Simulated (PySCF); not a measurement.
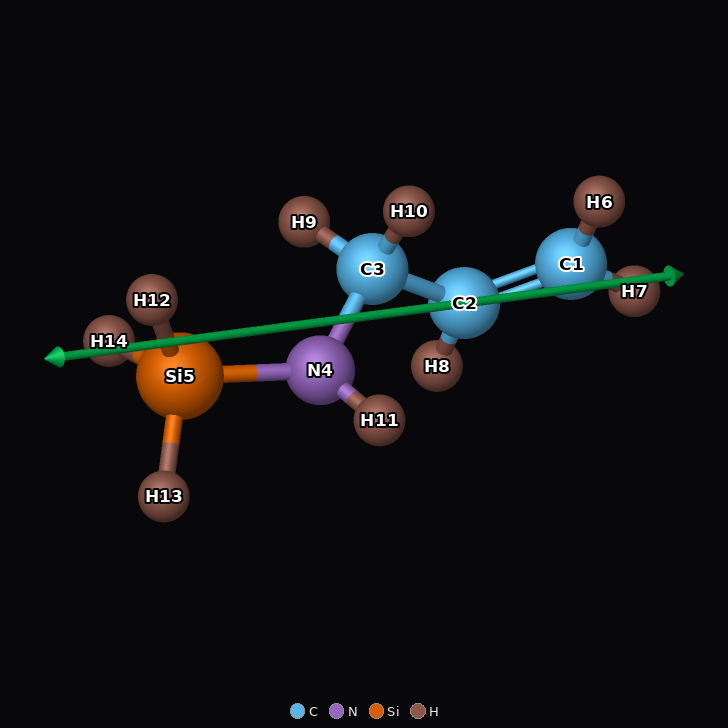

The double arrow shows the direction of the transition dipole to excited singlet state 1 (its length means nothing). Computed geometry: GFN2-xTB optimisation. No frequency run is at hand to confirm it as a minimum. Level of theory: TDDFT PBE0/def2-SVPD, vertical, gas phase, core orbitals frozen in the response (PySCF 2.14.0).

How is the transition polarised?

Close to the long direction C1···Si5.

Give its energy, strength and character.

5.58 eV (222 nm), oscillator strength 0.041, mainly HOMO → LUMO (weight 0.95); transition dipole 1.38 D.

The geometry is semi-empirical. Around Si such bond lengths and angles can be off by a tenth of an ångström or more and by several degrees, and values that hang on the shape move with them.

The TDDFT PBE0/def2-SVPD run behind this (14 atoms in its input) took 33 s (wall time) on one thread of Intel Xeon at 2.7 GHz, with a peak memory of 0.86 GiB. The host was shared with other jobs, which can slow a run.
